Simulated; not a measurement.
# Lattice vibrations of SnGe along high-symmetry lines

SnGe, hexagonal, space group P6₃mc (No. 186); a = 4.268 Å and c = 7.027 Å. The phonons were computed with LDA from force constants that density-functional perturbation theory gave on 3 × 3 × 2 wavevectors (a plane-wave cutoff of 420 eV and 12 × 12 × 6 k-points), at the computed lattice constants. The density of states is smoothed a little.

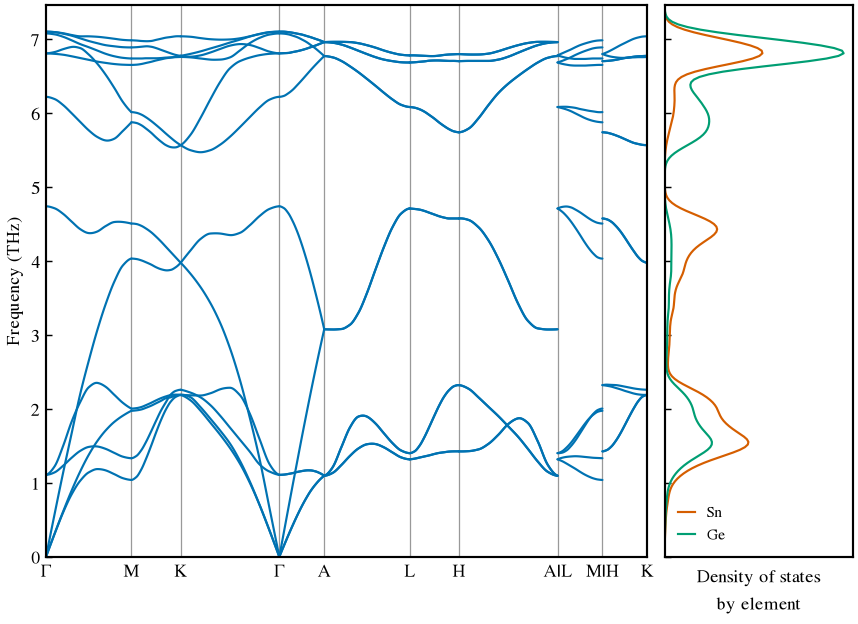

Between 4.74 and 5.47 THz there are no modes; this gap parts the lower 6 branches from the upper 6. Under the gap Sn carries about 70 % of the kinetic energy, over it Ge carries about 70 %. Along Γ–A, for example, the two lowest branches coincide: they are the transverse acoustic pair, which reaches 1.10 THz at A. The zero-point energy comes to 28 meV per atom.

The structure was drawn up for calculations; no measured crystal of this kind stands behind it.

Measured cost: 13 min on 4 threads of AMD EPYC 9R45 (Zen 5), shared host (DFPT phonons, LDA, SnGe, 4 atoms, k-mesh 12×12×6, cutoff 420 eV, q-mesh 3×3×2).
